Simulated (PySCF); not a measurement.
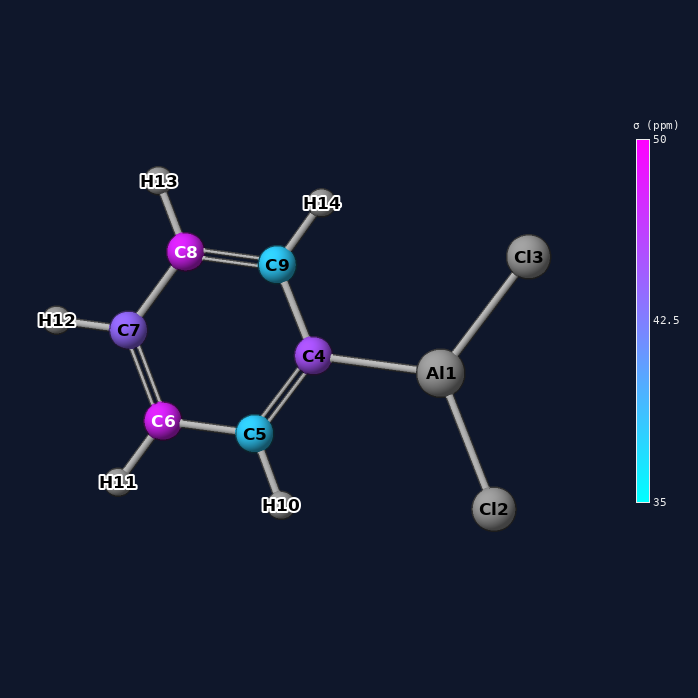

Atoms are coloured by their isotropic NMR shieldings (C only, the others grey). Computed geometry: PBE0-D3(BJ)/def2-SVP optimisation. No frequency run is at hand to confirm it as a minimum. Properties computed with GIAO PBE/pcSseg-1 (pcSseg-2 on Al) NMR shielding, non-relativistic, gas phase (PySCF 2.14.0).

List the isotropic NMR shieldings of the C atoms.

| atom | σ (ppm) |
| --- | --- |
| C4 | 45.0 |
| C5 | 37.9 |
| C6 | 47.9 |
| C7 | 43.8 |
| C8 | 47.9 |
| C9 | 37.9 |

The PBE/pcSseg-1 Al:pcSseg-2 NMR shielding run behind this (14 atoms in its input) took 2 min (wall time) on one thread of Intel Xeon at 2.5 GHz, with a peak memory of 1 GiB. The host was shared with other jobs, which can slow a run.
